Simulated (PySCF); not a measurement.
# Geometry relaxation, with input and output: H₂SO₃

H₂SO₃, computed with PBE0-D3(BJ)/def2-SVP geometry optimisation, gas phase (PySCF 2.14.0).

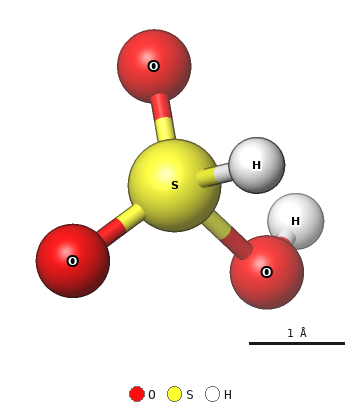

Figure 1. The input geometry (ball-and-stick view, seen at a tilt). Bond lengths as drawn: H–O 0.94 Å, H–S 1.38 Å and O–S 1.42 to 1.63 Å.

Input file:
```
{"job": {"xc": "PBE0", "basis": "def2-SVP", "d3": "d3bj", "grid": 1, "shake": 0.01, "kind": "geom"}, "charge": 0, "multiplicity": 1}
O     -1.048740    -1.218710    -0.622690
S     -0.416780    -0.077240    -0.069200
O     -0.576720     1.230790    -0.625700
O      1.181940    -0.371290     0.101990
H     -0.762010    -0.018340     1.262500
H      1.646460     0.424780    -0.091560
```

The first line tells a small driver script what to run in PySCF; the rest is the geometry in Å.

Machine: 1 CPU thread, shared host.

Launched with:
```bash
OMP_NUM_THREADS=1 python <driver script> task.json out
```

Output:
```
step   0  E = -624.30530715  max force = 0.026703
step   1  E = -624.30741769  max force = 0.008147
step   2  E = -624.30761601  max force = 0.002839
step   3  E = -624.30764978  max force = 0.000931
step   4  E = -624.30766860  max force = 0.001688
step   5  E = -624.30743463  max force = 0.012892
step   6  E = -624.30768990  max force = 0.006582
step   7  E = -624.30773808  max force = 0.003084
step   8  E = -624.30773883  max force = 0.000492
step   9  E = -624.30773892  max force = 0.000358
optimisation converged
```

Trajectory as extended XYZ (Å, eV, eV/Å), 10 frames, from step=0 to step=9:
```
6
Properties=species:S:1:pos:R:3:forces:R:3 step=0 energy=-16988.21271
O    -1.0487   -1.2187   -0.6227   -0.3644  -1.3731  -0.6355
S    -0.4168   -0.0772   -0.0692    0.6703   0.3538   1.3717
O    -0.5767    1.2308   -0.6257    0.1276   1.0862  -0.4727
O     1.1819   -0.3713    0.1020   -1.3662  -1.3542   0.2239
H    -0.7620   -0.0183    1.2625    0.1929  -0.0585  -0.1449
H     1.6465    0.4248   -0.0916    0.7398   1.3459  -0.3423
6
Properties=species:S:1:pos:R:3:forces:R:3 step=1 energy=-16988.27014
O    -0.9207   -1.2740   -0.7436    0.1309   0.3828   0.2090
S    -0.4052   -0.0823   -0.1101   -0.3720  -0.3442  -0.4189
O    -0.4675    1.2305   -0.7216    0.0339  -0.1103   0.1096
O     1.1278   -0.3586    0.2920    0.3362   0.3768  -0.0788
H    -0.9241   -0.0132    1.1489   -0.0760   0.0212   0.0840
H     1.6100    0.4677    0.0920   -0.0531  -0.3264   0.0952
6
Properties=species:S:1:pos:R:3:forces:R:3 step=2 energy=-16988.27553
O    -0.9291   -1.2668   -0.7451    0.0951   0.1460   0.0852
S    -0.4086   -0.0823   -0.1116   -0.1232  -0.0319  -0.1238
O    -0.4693    1.2337   -0.7126    0.0076  -0.0414   0.0261
O     1.1324   -0.3567    0.2854    0.0334   0.0160  -0.0053
H    -0.9361   -0.0128    1.1489    0.0331  -0.0187   0.0071
H     1.6310    0.4550    0.0926   -0.0459  -0.0701   0.0108
6
Properties=species:S:1:pos:R:3:forces:R:3 step=3 energy=-16988.27645
O    -0.9334   -1.2567   -0.7486   -0.0155   0.0257  -0.0048
S    -0.4120   -0.0770   -0.1127    0.0296   0.0052   0.0076
O    -0.4654    1.2414   -0.7075   -0.0111  -0.0113   0.0177
O     1.1283   -0.3647    0.2813   -0.0251  -0.0479   0.0062
H    -0.9306   -0.0139    1.1522    0.0074   0.0009  -0.0166
H     1.6333    0.4412    0.0927    0.0147   0.0274  -0.0101
6
Properties=species:S:1:pos:R:3:forces:R:3 step=4 energy=-16988.27697
O    -0.9468   -1.2413   -0.7542   -0.0475  -0.0518  -0.0570
S    -0.4127   -0.0721   -0.1129    0.0467   0.0345   0.0868
O    -0.4592    1.2509   -0.6964    0.0122   0.0175  -0.0008
O     1.1261   -0.3778    0.2751   -0.0450  -0.0490  -0.0111
H    -0.9249   -0.0140    1.1542   -0.0006   0.0026  -0.0039
H     1.6378    0.4245    0.0919    0.0341   0.0462  -0.0141
6
Properties=species:S:1:pos:R:3:forces:R:3 step=5 energy=-16988.27060
O    -1.0849   -1.0666   -0.8080   -0.4108  -0.6630  -0.4278
S    -0.4220   -0.0198   -0.1031    0.4134   0.2046   0.5260
O    -0.3675    1.3413   -0.5740    0.0749   0.3253  -0.1272
O     1.0908   -0.5127    0.1948   -0.1533  -0.0237  -0.0463
H    -0.8699   -0.0191    1.1845   -0.0652   0.0142   0.0967
H     1.6737    0.2469    0.0634    0.1410   0.1425  -0.0214
6
Properties=species:S:1:pos:R:3:forces:R:3 step=6 energy=-16988.27755
O    -1.0183   -1.1560   -0.7837   -0.1963  -0.3385  -0.2052
S    -0.4178   -0.0463   -0.1081    0.2048   0.1261   0.2737
O    -0.4146    1.2979   -0.6356    0.0413   0.1579  -0.0573
O     1.1107   -0.4467    0.2361   -0.0895  -0.0269  -0.0385
H    -0.8976   -0.0153    1.1698   -0.0341   0.0052   0.0468
H     1.6578    0.3365    0.0791    0.0738   0.0762  -0.0195
6
Properties=species:S:1:pos:R:3:forces:R:3 step=7 energy=-16988.27886
O    -1.0045   -1.1757   -0.7791   -0.0963  -0.1566  -0.1030
S    -0.4162   -0.0521   -0.1090    0.0822   0.0583   0.1586
O    -0.4226    1.2893   -0.6475    0.0326   0.0736  -0.0290
O     1.1142   -0.4324    0.2449   -0.0343   0.0007  -0.0374
H    -0.9049   -0.0151    1.1668   -0.0172   0.0001   0.0210
H     1.6542    0.3561    0.0816    0.0330   0.0240  -0.0101
6
Properties=species:S:1:pos:R:3:forces:R:3 step=8 energy=-16988.27888
O    -0.9883   -1.1952   -0.7749   -0.0253   0.0004   0.0041
S    -0.4153   -0.0580   -0.1081    0.0199   0.0008  -0.0091
O    -0.4296    1.2791   -0.6602    0.0032   0.0109   0.0156
O     1.1175   -0.4161    0.2541    0.0005  -0.0054  -0.0078
H    -0.9146   -0.0158    1.1644    0.0019  -0.0032   0.0025
H     1.6506    0.3762    0.0822   -0.0002  -0.0035  -0.0053
6
Properties=species:S:1:pos:R:3:forces:R:3 step=9 energy=-16988.27888
O    -0.9883   -1.1965   -0.7744   -0.0086   0.0184   0.0041
S    -0.4150   -0.0584   -0.1086   -0.0021  -0.0006   0.0074
O    -0.4297    1.2790   -0.6606    0.0036  -0.0003   0.0096
O     1.1175   -0.4148    0.2557    0.0069  -0.0112  -0.0142
H    -0.9147   -0.0163    1.1639    0.0013  -0.0020  -0.0011
H     1.6504    0.3772    0.0817   -0.0011  -0.0044  -0.0058
```

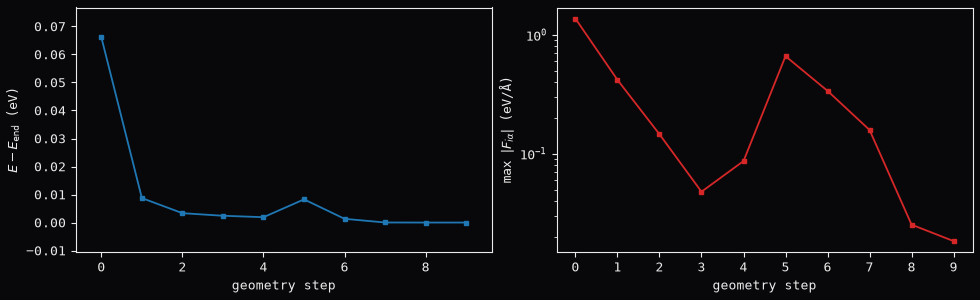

Figure 2. Progress of the relaxation, step by step (steps are counted from 0).

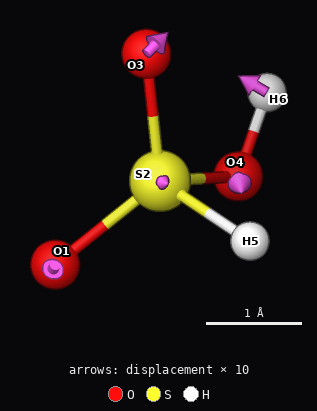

Figure 3. The starting structure with the displacements as pink arrows, magnified 10 times (ball-and-stick view, seen at a tilt). The two geometries are laid on each other by the best rigid fit. Over 9 geometry steps the energy falls by 0.066 eV. Largest force component: 1.4 eV/Å at the start, 0.018 eV/Å at the end. The largest moves after the best rigid fit, 0.036 Å, are those of O3 and H6. By element the largest moves are H 0.036 Å, O 0.036 Å, S 0.014 Å. Among the contacts that change: O4–H6 0.942 → 0.970 Å, O1–S2 1.417 → 1.438 Å, S2–O4 1.635 → 1.615 Å, S2–O3 1.430 → 1.447 Å. (Atoms are counted from 1 in the order of the input.)

Summary:

| quantity | value |
| --- | --- |
| outcome | converged |
| total energy | −624.307739 hartree |
| dipole moment | 3.06 D |
| point group | C1 |
| wall time | 22 s |
| peak memory | 0.31 GiB |

Hardware used: one thread of Arm Neoverse N1. The machine was shared with other jobs.
